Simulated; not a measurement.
**GeSi: single-point calculation**

System: GeSi (P6₃/mmc, 4 atoms in the cell).
Method: DFT, PBE, plane waves, PAW.

The structure was built on a prototype by a generator. The geometry comes from this level: r2SCAN.

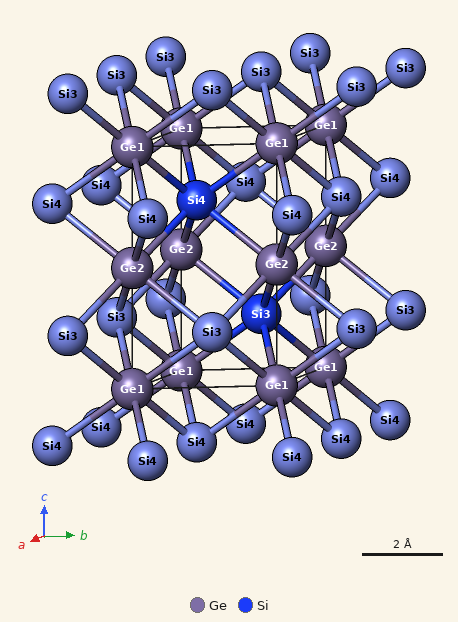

Fig. 1: The structure (ball-and-stick view of the cell of the calculation, seen slightly off an axis; neighbours outside the cell are drawn fainter; atoms are numbered from 1 in the order of the input). Near neighbours in the crystal (not all of them lie inside the picture): Ge has 6 Si at 2.62 Å; Si has 6 Ge at 2.62 Å.

## Input
```yaml
crystal:
  lattice:
    - [3.6862437509, 0.0, 0.0]
    - [-1.8431218755, 3.1923807328, 0.0]
    - [0.0, 0.0, 6.1306785931]
  atoms:
    - { symbol: Ge, position: [0.0, 0.0, 0.0] }
    - { symbol: Ge, position: [0.0, 0.0, 0.5] }
    - { symbol: Si, position: [0.3333333333, 0.6666666667, 0.25] }
    - { symbol: Si, position: [0.6666666667, 0.3333333333, 0.75] }
kpoints:
  mp_grid: { grid: [6, 6, 4] }
hamiltonian:
  xc: pbe
scf:
  occupations: { method: fermi_dirac, width: 0.02 }
  n_extra_bands: 5
  n_bands: 12
output:
  forces: true
  stress: true
  eigenvalues: true
```

Run on 4 CPU threads, shared host.

Launch command:
```bash
dft run input.yaml --threads 4 --pin off --max-ram 3686MiB --backend cpu --events-out ev --progress --plain --runs-dir out
```

## Output
```
Error: YAML parse error: error: line 18 column 3: unknown field `n_bands`, expected one of max_iter, algorithm, n_extra_bands, self_checks, convergence, lower_state_search, omitted_lower_state_checks, lower_solution_reach, mixing, occupations, eigensolver, initial_density, exx
  --> <input>:18:3
   |
16 |   occupations: { method: fermi_dirac, width: 0.02 }
17 |   n_extra_bands: 5
18 |   n_bands: 12
   |   ^ unknown field `n_bands`, expected one of max_iter, algorithm, n_extra_bands, self_checks, convergence, lower_state_search, omitted_lower_state_checks, lower_solution_reach, mixing, occupations, eigensolver, initial_density, exx
19 | output:
20 |   forces: true
   |
```

## Outcome

```json
{"quantity": "outcome", "value": "refused by the program"}
{"quantity": "space group (tolerance 0.01 Å)", "value": "P6₃/mmc (194)"}
```

## What went wrong

Some settings of this run were drawn to be unusual or wrong. The program refused the input: “YAML parse error: error: line 18 column 3: unknown field `n_bands`, expected one of max_iter, algorithm, n_extra_bands, self_checks, convergence, lower_state_search, omitted_lower_state_checks, lower_solution_reach, mixing, occupations, eigensolver, initial_density, exx --> <input>:18:3 | 16 | occupations: { method: …”

Time and hardware: the run behind this (4 atoms in its input) lasted 0.01 s of wall time on 4 threads (processor not recorded). The program was a development build.
